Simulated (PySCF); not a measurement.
**Run report: C8H8, excited-state calculation**

System: C8H8.
Method: TDDFT HF/STO-3G, vertical, gas phase, core orbitals frozen in the response (PySCF 2.14.0).

The geometry comes from this level: GFN2-xTB. It belongs to a series of runs on one base structure; here: HF/STO-3G; 1 states.

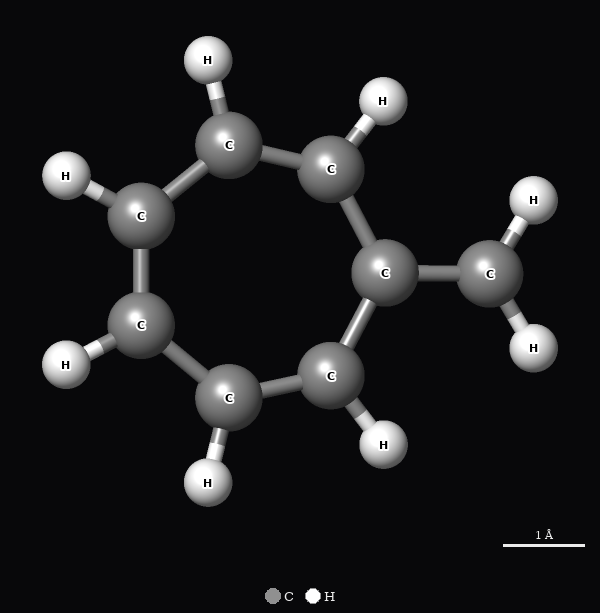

**Figure 1.** The structure (ball-and-stick view, seen at a tilt). Bond lengths as drawn: C–C 1.34 to 1.45 Å and C–H 1.08 Å.

Input:
```
{"job": {"kind": "uv", "xc": "HF", "basis": "STO-3G", "nstates": 1, "ntriplets": 0, "tda": false}, "charge": 0, "multiplicity": 1}
C     -2.541056    -0.240526     0.069171
C     -1.201823    -0.113356     0.032006
C     -0.392912    -1.309322    -0.135155
C      0.939889    -1.467541    -0.202278
C      1.982725    -0.483311    -0.129725
C      1.860514     0.849061     0.022466
C      0.656784     1.620338     0.155727
C     -0.624158     1.214154     0.161476
H     -3.188729     0.610201     0.190803
H     -3.023026    -1.198421    -0.021287
H     -0.989924    -2.211218    -0.216206
H      1.301056    -2.481195    -0.330842
H      2.986251    -0.882873    -0.210183
H      2.773967     1.430357     0.052479
H      0.827549     2.684501     0.269483
H     -1.374706     1.988094     0.280653
```

The first line tells a small driver script what to run in PySCF; the rest is the geometry in Å.

Launched with:
```bash
OMP_NUM_THREADS=1 python <driver script> task.json out
```

The program's output:
```
final grid: 132640 points
cycle   1  E = -303.7120746727  dE =  2.596e+00  |g| = 3.477e-01  |ddm| = 5.437e+00
cycle   2  E = -303.7646803647  dE = -5.261e-02  |g| = 1.050e-01  |ddm| = 6.936e-01
cycle   3  E = -303.7693495174  dE = -4.669e-03  |g| = 4.281e-02  |ddm| = 2.228e-01
cycle   4  E = -303.7701722962  dE = -8.228e-04  |g| = 7.959e-03  |ddm| = 7.759e-02
cycle   5  E = -303.7702427793  dE = -7.048e-05  |g| = 3.175e-03  |ddm| = 2.237e-02
cycle   6  E = -303.7702558301  dE = -1.305e-05  |g| = 5.466e-04  |ddm| = 1.335e-02
cycle   7  E = -303.7702560846  dE = -2.545e-07  |g| = 2.238e-04  |ddm| = 1.678e-03
cycle   8  E = -303.7702561048  dE = -2.022e-08  |g| = 6.753e-05  |ddm| = 4.138e-04
cycle   9  E = -303.7702561079  dE = -3.050e-09  |g| = 2.173e-05  |ddm| = 1.551e-04
cycle  10  E = -303.7702561081  dE = -2.675e-10  |g| = 4.285e-06  |ddm| = 5.195e-05
converged SCF energy = -303.7702561081

Static polarisability (au): isotropic 53.878, principal 8.373 56.287 96.976

Singlet excitations
state   eV       nm        f      main configurations
  1   4.6051    269.2   0.04631   H->L 0.97
```

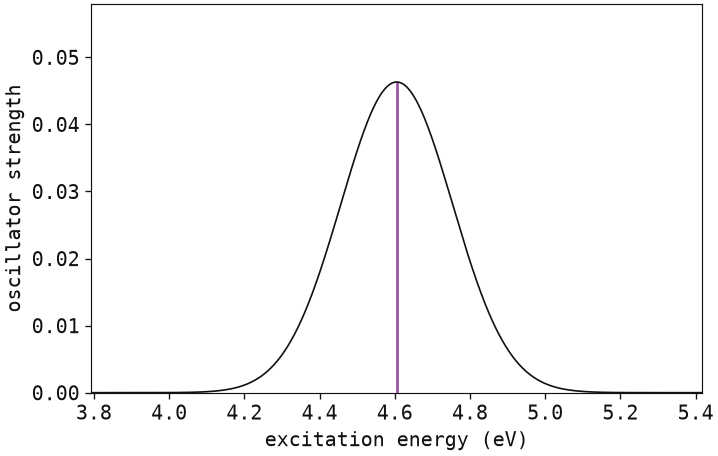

**Figure 2.** Computed excitations as sticks (degenerate states added up, dark ones marked on the axis), with a Gaussian envelope of 0.35 eV full width at half maximum, scaled to the tallest. Of the 1 states the lowest lies at 4.61 eV (f = 0.046); the strongest line is at 4.61 eV, or 269 nm (f = 0.046).

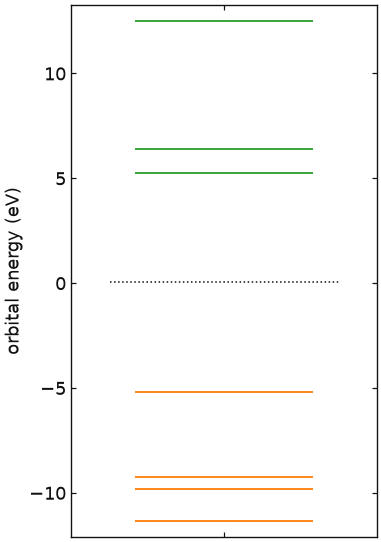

**Figure 3.** Orbital energies near the frontier; the dotted line parts filled from empty levels, and levels within 0.02 eV of each other stand side by side. Highest filled −5.19 eV, lowest empty 5.25 eV, 10.44 eV apart.

Key numbers:

| quantity | value |
| --- | --- |
| outcome | converged |
| total energy | −303.770256 hartree |
| HOMO | −5.19 eV |
| LUMO | 5.25 eV |
| dipole moment | 0.57 D |
| mean polarisability | 53.88 a.u. |
| lowest excitation | 4.61 eV |
| hardware | 1 CPU thread, shared host |
| wall time | 0.81 s |
| peak memory | 0.25 GiB |

Notes:

Settings chosen away from the usual ones: HF/STO-3G; 1 states.

Hardware used: one thread of Arm Neoverse V2. The machine was shared with other jobs.
